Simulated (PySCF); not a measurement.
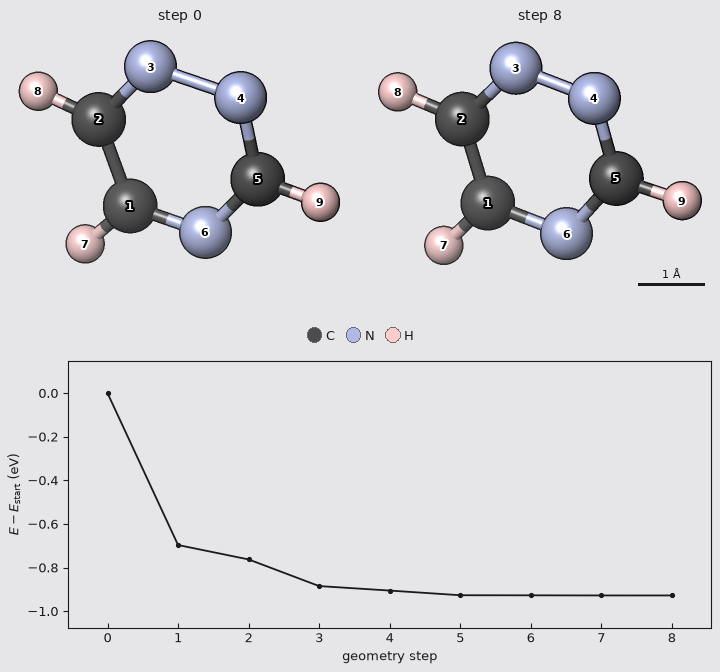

First and last geometry of a relaxation of C3H3N3, with the history of the run. The picture is a ball-and-stick view, seen at a tilt.

The start comes from MMFF94s. Its atoms were then displaced at random by about 0.03 Å.

Method: PySCF, PBE0-D3(BJ)/def2-SVP geometry optimisation, gas phase. 

Question: Read the history and describe the run.

Answer: It converged. The energy falls by 0.928 eV in 8 geometry steps. The atom that moves furthest after the best rigid fit is N4 (0.11 Å). By element the largest moves are N 0.11 Å, C 0.06 Å, H 0.05 Å. Near-neighbour distances that change, for instance: N3–N4 1.503 → 1.317 Å, C1–N6 1.247 → 1.322 Å, C2–H8 1.034 → 1.094 Å, C1–C2 1.454 → 1.398 Å. Among the angles between lasting bonds that change: N3–N4–C5 111.5° → 118.5°, C2–C1–H7 114.9° → 121.5°, C1–C2–H8 128.3° → 122.2°.

```csv
step,"E − E(0), eV"
0,0.0000
1,-0.6964
2,-0.7624
3,-0.8845
4,-0.9051
5,-0.9265
6,-0.9269
7,-0.9275
8,-0.9276
```

The PBE0-D3(BJ)/def2-SVP geometry optimisation behind this (9 atoms in its input) needed 28 s on one thread of Arm Neoverse V1, with a peak memory of 0.4 GiB. The host was shared with other jobs, which can slow a run.
